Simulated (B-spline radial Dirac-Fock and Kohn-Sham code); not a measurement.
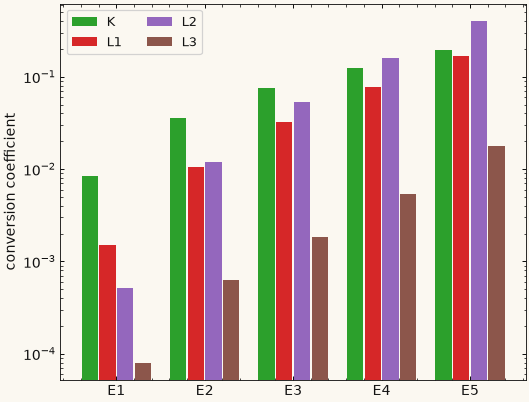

Internal conversion coefficients by shell for electric multipoles at a transition energy of 950 keV (K and L shells). The figure is for oganesson (Z = 118). Method: a Dirac–Hartree–Slater potential of the neutral atom, no hole, surface-current nucleus (computed with a radial B-spline solver).

**Which of the shells shown converts most for E1?**

K, with α = 0.00839 out of 0.0105 for those shown.

**How does the sum of the shells shown change with multipole order?**

From 0.0105 for E1 to 0.783 for E5.

**What are the L1 : L2 : L3 ratios for E1?**

18.8 : 6.43 : 1.
